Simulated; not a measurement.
**CH5BS2: vertical spin-state energies in Python**

Which spin state of CH5BS2 lies lowest at this geometry? Aim: vertical spin-state energies, for CH5BS2, run from a script. SMILES: CBSS.

All numbers are computed with an electronic-structure code through its Python package. Level of theory: PBE0+D3(BJ)/cc-pVDZ.

**1. The system**

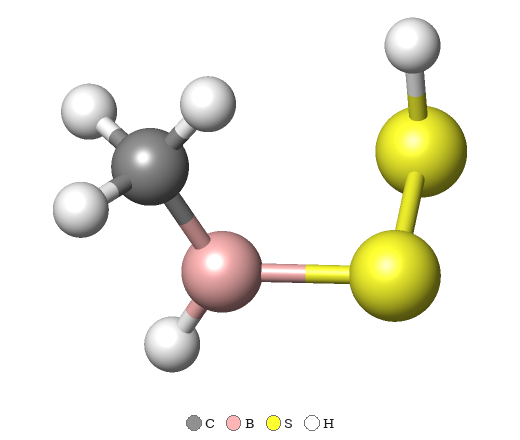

The structure that the script starts from, seen from a chosen angle (carbon grey, boron pink, sulfur yellow, hydrogen white).

No structure file is read: the coordinates are typed or built in the script.

**2. Script**

ch5bs2_spin.py

```python
"""Gap between spin states of CH5BS2 at one geometry."""

import dft as az

BASIS = "cc-pVDZ"
FUNCTIONAL = "pbe0"
VDW = "d3bj"


def main() -> None:
    mol = (
        az.Crystal.molecule()
        .atom("C", (-0.6872, 0.5933, 0.7702))
        .atom("B", (-0.6918, -0.5297, -0.3191))
        .atom("S", (0.6764, -1.7874, -0.3103))
        .atom("S", (1.991, -0.5809, -1.5793))
        .atom("H", (0.1318, 0.5479, 1.4303))
        .atom("H", (-0.6984, 1.6344, 0.2392))
        .atom("H", (-1.6504, 0.5664, 1.3441))
        .atom("H", (-1.4915, -0.5822, -1.1501))
        .atom("H", (2.5087, 0.0917, -0.442))
    )

    setup = (
        mol.calculation()
        .basis(gaussian=BASIS)
        .functional(FUNCTIONAL, dispersion=VDW)
    )
    found = {}
    for unpaired in [0, 2]:
        report = setup.spin("collinear", total=unpaired).run(threads=1).report
        s = unpaired / 2
        found[unpaired] = report["free_energy_ev"]
        print(f"2S+1 = {unpaired + 1}: E = {found[unpaired]:.5f} eV, <S^2> = {abs(report['mean_field']['state']['spin_squared']):.3f} (pure state {s * (s + 1):.2f})")
    lowest = min(found, key=found.get)
    for unpaired, e in found.items():
        print(f"multiplicity {unpaired + 1}: {96.485332 * (e - found[lowest]):.1f} kJ/mol above the lowest")


if __name__ == "__main__":
    main()
```

**3. Running it**

The run is started by

```
$ python ch5bs2_spin.py
```

Standard output:

```text
2S+1 = 1: E = -23455.85414 eV, <S^2> = 0.000 (pure state 0.00)
2S+1 = 3: E = -23453.45814 eV, <S^2> = 2.006 (pure state 2.00)
multiplicity 1: 0.0 kJ/mol above the lowest
multiplicity 3: 231.2 kJ/mol above the lowest
```

It took 17 s on 1 thread of Arm Neoverse V1, shared host; peak memory 0.29 GiB.

Lines on the test bed's own set-up are left out of the output.

**4. The engine's runs**

The 2 runs, in the order started:

| run | 2S+1 | energy from run 1 (eV) | <S²> | SCF cycles | CPU time (s) |
| --- | --- | --- | --- | --- | --- |
| 1 | 1 | 0.0000 | 0.00 | 18 | 5.6 |
| 2 | 3 | 2.3960 | 2.01 | 50 | 11 |

**5. Results**

| quantity | value |
| --- | --- |
| runs compared | 2 |
| lowest | run 1 (2S+1 = 1) |
| next above it by | 2.396 eV |

In words: In order: multiplicity 1 (+0.00 eV) and multiplicity 3 (+2.40 eV), all at the one geometry. The geometry is a force-field or estimated start, not a minimum of this method, and the basis set is short of its limit. All parts are taken at fixed geometry, without zero-point energy.
